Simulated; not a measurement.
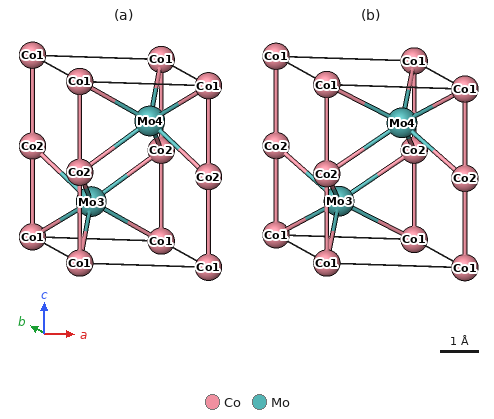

The structure of solid CoMo (built on the nickel arsenide_194 type) (coarse preliminary run) before (left) and after (right) a relaxation, at one scale.

The picture is a ball-and-stick view of the cell of the calculation, seen slightly off an axis.

Case: nickel arsenide type (P6_3/mmc, No. 194).

Method: DFT PBE, scalar-relativistic, plane waves, PAW. (plane-wave cutoff 420 eV; k-point mesh 6 × 6 × 4; occupations gaussian; smearing width 0.1 eV; no spin polarisation; cell and atoms relaxed; force threshold 0.04 eV/Å; at most 70 steps)

Summarise the run.

Answer. After 4 accepted moves (6 points after the start) the energy has fallen by 223 meV per atom. All forces vanish by symmetry, so only the cell relaxes. The pressure goes from 36.57 to 0.06 GPa. At 2 points the geometry stayed and the basis and grid were re-selected for the new cell (energy shift of 4.4 meV per atom at most each time). The atoms keep their places relative to the cell (all moves are under 0.005 Å). The volume changes by +13.3 %, with a = b 3.445 → 3.698 Å (+7.3 %), c 4.921 → 4.839 Å (−1.7 %). Near-neighbour distances that change, for instance: Co1–Mo3 2.339 → 2.454 Å, Co1–Co2 2.461 → 2.420 Å. Among the angles between lasting bonds that change: Co1–Mo3–Co2 63.5° → 59.1°, Co1–Mo3–Co1 94.9° → 97.8°. The space group stays P6_3/mmc (No. 194).

The PBE cell relaxation behind this (4 atoms in its input) took 20 s on one thread of Arm Neoverse V1, with a peak memory of 0.35 GiB. Command: `dft run input.yaml --threads 1 --pin off --max-ram 2560MiB --backend cpu --events-out ev --progress --plain --runs-dir out`. The host was shared with other jobs. The program was a development build.
